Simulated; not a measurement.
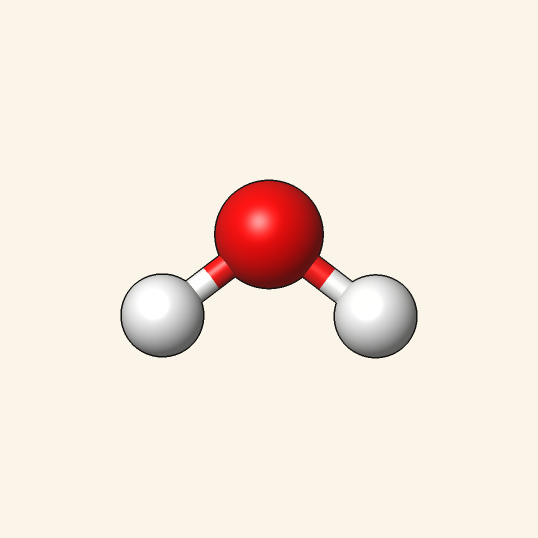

Simulated data, not a measurement (program: the program).

Ball-and-stick drawing of a structure. Colours: hydrogen white, oxygen red.

**What is the molecular formula?**

H2O, 3 atoms: 2 hydrogen and 1 oxygen.

**Give the symmetry (Schoenflies symbol).**

C2v.

**Count the bonded pairs by element.**

2 O–H. Sticks follow a distance rule.

The PBE0-D4/def2-TZVP relaxation behind this (3 atoms in its input) took 0.71 s of wall time on 5 threads of AMD EPYC 7R13. The host was shared with other jobs. The program was a development build.
